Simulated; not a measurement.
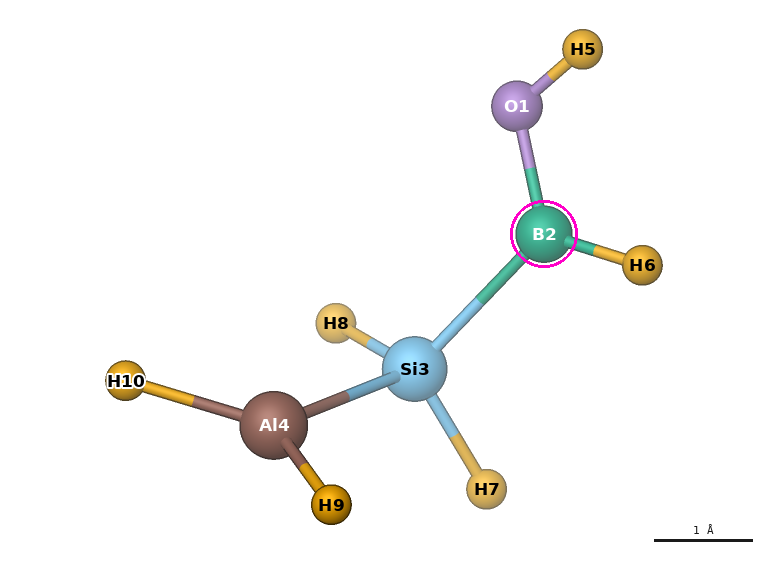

Orthographic view. Depth is shown by fading: the farther an atom, the more it takes the colour of the background. The geometry was computed by an optimisation with PBE0-D4/def2-TZVP.

Which atoms are bonded to the circled atom?

The circled atom is B2; it is bonded to O1, Si3, H6.

Which atom is nearest the viewer?

H9, 2.3 Å in front of the mean position.

Which atom is farthest from the viewer?

H8, 2.0 Å behind the mean position.

Of Si3 and Al4, which is nearer the viewer?

Al4; the bond to Si3 points away from the viewer, so it looks shorter than its 2.45 Å.

Cost: the PBE0-D4/def2-TZVP relaxation behind this (10 atoms in its input) took 24 s (wall time) on 2 threads of AMD EPYC 9B45. The host was shared with other jobs. The program was a development build.
